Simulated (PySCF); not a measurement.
## Electronic structure of C6H4N4 (SMILES C#CCn1cc(C#N)nn1) in real space

```yaml
atoms:
  - { symbol: C, position_ang: [2.7696, 0.5767, 1.2262] }
  - { symbol: C, position_ang: [2.1822, -0.0395, 0.3860] }
  - { symbol: C, position_ang: [1.4108, -0.7653, -0.6052] }
  - { symbol: N, position_ang: [0.0449, -0.3028, -0.6348] }
  - { symbol: C, position_ang: [-0.8028, -0.1317, 0.3974] }
  - { symbol: C, position_ang: [-1.9695, 0.3212, -0.2001] }
  - { symbol: C, position_ang: [-3.1892, 0.6592, 0.4101] }
  - { symbol: N, position_ang: [-4.1739, 0.9267, 0.9308] }
  - { symbol: N, position_ang: [-1.7442, 0.3893, -1.5383] }
  - { symbol: N, position_ang: [-0.5537, 0.0208, -1.7773] }
  - { symbol: H, position_ang: [3.3109, 1.1093, 1.9500] }
  - { symbol: H, position_ang: [1.4338, -1.8389, -0.3773] }
  - { symbol: H, position_ang: [1.8220, -0.6043, -1.6066] }
  - { symbol: H, position_ang: [-0.5416, -0.3213, 1.4168] }
```

Geometry: GFN2-xTB.

Method: CAM-B3LYP/def2-SVPD, SCF density, gas phase in PySCF 2.14.0.

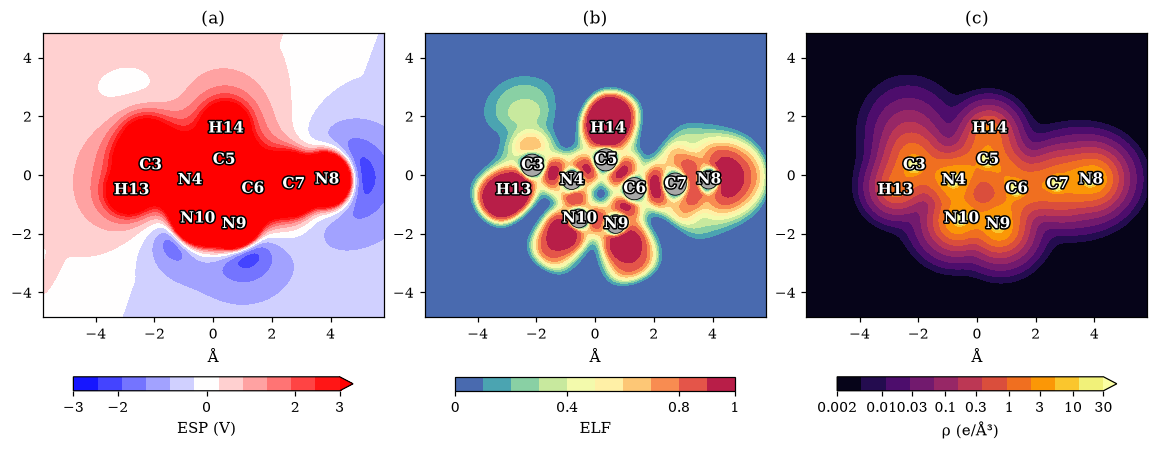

Figure 1. (a) electrostatic potential; (b) electron localisation function; (c) electron density on the plane of atoms C3, N4 and N10. Grey discs cover the atomic cores in the ELF map.

Q: Read the bonding off the picture.

A: Atoms in the plane: C, N and H. C–N (1.15 Å): the density is about 3.6 e/Å³ at the midpoint; the ELF peaks at about 0.85 between the atoms (a multiple bond). N–N (1.27 Å): ρ is about 3 e/Å³ halfway; the ELF peaks at about 0.90 between the atoms, as expected for a covalent bond. C–H (1.07 Å): ρ is about 2.1 e/Å³ halfway; the ELF climbs to about 1 towards the hydrogen, as it does in any bond to H: a covalent bond by its length. N–N (1.33 Å): ρ is about 2.7 e/Å³ halfway; the ELF peaks at about 0.90 between the atoms (a covalent bond). C–C (1.39 Å): ρ is about 2.1 e/Å³ halfway; the ELF peaks at about 0.95 between the atoms, as expected for a covalent bond. The ELF also peaks beside N9, N10 and N8, away from the bonds: lone-pair regions. In this plane, outside the dense part of the molecule, the potential is most negative (−2.1 V) near N9.

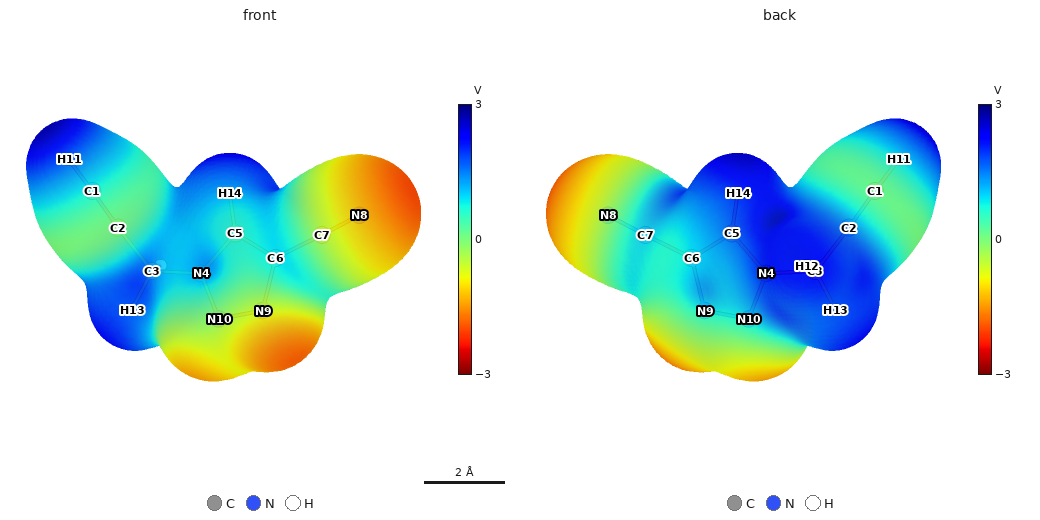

Figure 2. The molecular electrostatic potential painted on the density surface at 0.004 e/bohr³, seen from the front and from behind; the colour scale runs from red (negative) to blue (positive).

Q: Where is the surface potential most negative and most positive?

A: The most negative region (about −2.0 V) lies over N8, the most positive (about +2.7 V) over C3 and H11. N8 is a likely acceptor of a hydrogen bond.

Q: What dipole moment does the calculation give?

A: Its dipole moment is 7.06 D.

The TDDFT CAM-B3LYP/def2-SVPD run behind this (14 atoms in its input) took 92 s of wall time on one thread (processor not recorded).
